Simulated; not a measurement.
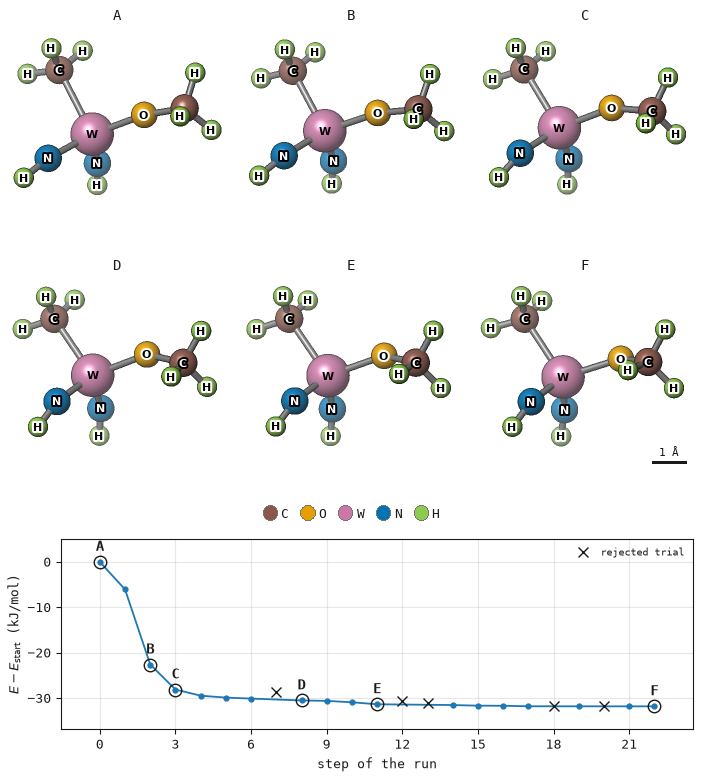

Frames of a relaxation of C2H8N2OW, marked on the history of the run. The picture is a ball-and-stick view, seen at a tilt.

The start comes from GFN2-xTB.

The calculation used RKS PBE0-D4/def2-TZVP.

Input
```yaml
crystal:
  periodic: [false, false, false]
  atoms:
    - {symbol: C, position_ang: [-0.792820, -1.082850, 2.281800]}
    - {symbol: O, position_ang: [-0.439660, -0.440010, 1.103210]}
    - {symbol: W, position_ang: [-0.142410, 0.653970, -0.345930]}
    - {symbol: C, position_ang: [1.250370, -0.521290, -1.619130]}
    - {symbol: N, position_ang: [0.804820, 2.146940, -0.097680]}
    - {symbol: N, position_ang: [-1.486210, 0.932430, -1.488390]}
    - {symbol: H, position_ang: [-1.885960, -1.073050, 2.410210]}
    - {symbol: H, position_ang: [-0.454040, -2.128250, 2.254770]}
    - {symbol: H, position_ang: [-0.326910, -0.585330, 3.146380]}
    - {symbol: H, position_ang: [1.540110, -0.055070, -2.571280]}
    - {symbol: H, position_ang: [0.798880, -1.497090, -1.871860]}
    - {symbol: H, position_ang: [2.187840, -0.730920, -1.074710]}
    - {symbol: H, position_ang: [1.177600, 3.096800, -0.033020]}
    - {symbol: H, position_ang: [-2.231600, 1.283720, -2.094370]}
basis:
  gaussian: {orbitals: def2-TZVP}
hamiltonian: {xc: pbe0, dispersion: d4}
relax: {f_tol: 0.005, max_steps: 150}
```

Run as
```bash
dft run in.yaml --threads 4 --pin off --events-out ev --progress --plain --max-ram 11315MiB
```

Question: What happens along the run?

Answer: The energy falls by 31.8 kJ/mol in 17 accepted moves (22 points after the start). Largest force component: 2.9 eV/Å at the start, 0.0031 eV/Å at the end. The line search rejected the trial steps at points 7, 12, 13, 18, 20 of the run, counted from 0. H9 moves most after the best rigid fit: 0.63 Å. Largest moves by element: H 0.63 Å, O 0.52 Å, N 0.50 Å, W 0.28 Å, C 0.17 Å. Some distances before and after: W3–C4 2.223 → 2.125 Å, O2–W3 1.840 → 1.879 Å, W3–N5 1.785 → 1.753 Å, N5–H13 1.022 → 1.008 Å. Bond angles that change, for instance: C1–O2–W3 170.1° → 139.1°, W3–N5–H13 168.3° → 153.1°, W3–N6–H14 168.8° → 160.5°. From step 0 to 2: H10 moves most (0.13 Å), energy −22.6 kJ/mol. From step 2 to 3: H atoms move most (0.19 Å), energy −5.50 kJ/mol. From step 3 to 8: H atoms move most (0.22 Å), energy −2.40 kJ/mol. From step 8 to 11: H9 moves most (0.20 Å), energy −0.84 kJ/mol. From step 11 to 22: H9 moves most (0.19 Å), energy −0.46 kJ/mol.

```json
{"step": "0", "E − E(0), kJ/mol": "0.00", "largest force component, eV/Å": "2.8869", "note": ""}
{"step": "1", "E − E(0), kJ/mol": "-6.08", "largest force component, eV/Å": "1.9823", "note": ""}
{"step": "2", "E − E(0), kJ/mol": "-22.61", "largest force component, eV/Å": "0.9124", "note": ""}
{"step": "3", "E − E(0), kJ/mol": "-28.11", "largest force component, eV/Å": "0.6619", "note": ""}
{"step": "4", "E − E(0), kJ/mol": "-29.46", "largest force component, eV/Å": "0.1201", "note": ""}
{"step": "5", "E − E(0), kJ/mol": "-29.88", "largest force component, eV/Å": "0.1500", "note": ""}
{"step": "6", "E − E(0), kJ/mol": "-30.10", "largest force component, eV/Å": "0.0809", "note": ""}
{"step": "7", "E − E(0), kJ/mol": "-28.68", "largest force component, eV/Å": "0.6343", "note": "rejected"}
{"step": "8", "E − E(0), kJ/mol": "-30.51", "largest force component, eV/Å": "0.0294", "note": ""}
{"step": "9", "E − E(0), kJ/mol": "-30.60", "largest force component, eV/Å": "0.3173", "note": ""}
{"step": "10", "E − E(0), kJ/mol": "-30.91", "largest force component, eV/Å": "0.1534", "note": ""}
{"step": "11", "E − E(0), kJ/mol": "-31.35", "largest force component, eV/Å": "0.0408", "note": ""}
{"step": "12", "E − E(0), kJ/mol": "-30.74", "largest force component, eV/Å": "0.4479", "note": "rejected"}
{"step": "13", "E − E(0), kJ/mol": "-31.13", "largest force component, eV/Å": "0.3288", "note": "rejected"}
{"step": "14", "E − E(0), kJ/mol": "-31.52", "largest force component, eV/Å": "0.0387", "note": ""}
{"step": "15", "E − E(0), kJ/mol": "-31.66", "largest force component, eV/Å": "0.1139", "note": ""}
{"step": "16", "E − E(0), kJ/mol": "-31.68", "largest force component, eV/Å": "0.0839", "note": ""}
{"step": "17", "E − E(0), kJ/mol": "-31.79", "largest force component, eV/Å": "0.0368", "note": ""}
{"step": "18", "E − E(0), kJ/mol": "-31.76", "largest force component, eV/Å": "0.0625", "note": "rejected"}
{"step": "19", "E − E(0), kJ/mol": "-31.80", "largest force component, eV/Å": "0.0131", "note": ""}
{"step": "20", "E − E(0), kJ/mol": "-31.80", "largest force component, eV/Å": "0.0340", "note": "rejected"}
{"step": "21", "E − E(0), kJ/mol": "-31.81", "largest force component, eV/Å": "0.0048", "note": ""}
{"step": "22", "E − E(0), kJ/mol": "-31.81", "largest force component, eV/Å": "0.0031", "note": ""}
```

Time and hardware: the PBE0-D4/def2-TZVP relaxation behind this (14 atoms in its input) took 1.8 min on 4 threads of AMD EPYC 7R43. The host was shared, so the time is rough. The program was a development build.
